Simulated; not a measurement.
```csv
atom,x (Å),y (Å),z (Å)
C,-0.8303,0.2721,0.7626
C,0.2345,-0.7701,1.1571
C,0.6823,-0.5379,2.6136
K,3.0482,-0.6426,-1.0865
O,1.2949,-0.7575,0.2961
H,-1.7174,0.2509,1.4208
H,-1.1616,0.0912,-0.2733
H,-0.3900,1.2846,0.8033
H,-0.2927,-1.7634,1.1533
H,1.1601,0.4546,2.7001
H,-0.1544,-0.5861,3.3336
H,1.4300,-1.2966,2.8980
```

Geometry: B3LYP-D3(BJ)/def2-SVP.

Method: isolated molecule in a Gaussian basis; Kohn-Sham density functional theory, functional PBE0.

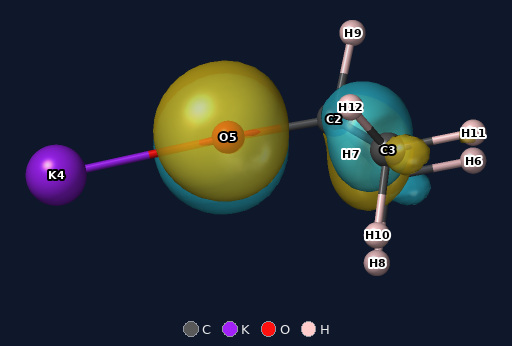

C₃H₇KO. The HOMO−1 at ±0.15 Å⁻³ᐟ² (yellow and cyan are the two phases), seen from one side.

**Where does this orbital lie, and at what energy?**

Its weight (Hirshfeld) is mainly on O5 (about 65 %), C2 (about 10 %), C3 (about 5 %) and C1 (about 5 %); largely a lone pair of O5. Its energy is −4.76 eV.

The run behind this (12 atoms in its input) took 11 s (wall time) on 2 threads of Arm Neoverse V2. The host was shared, so the time is rough. The program was a development build.
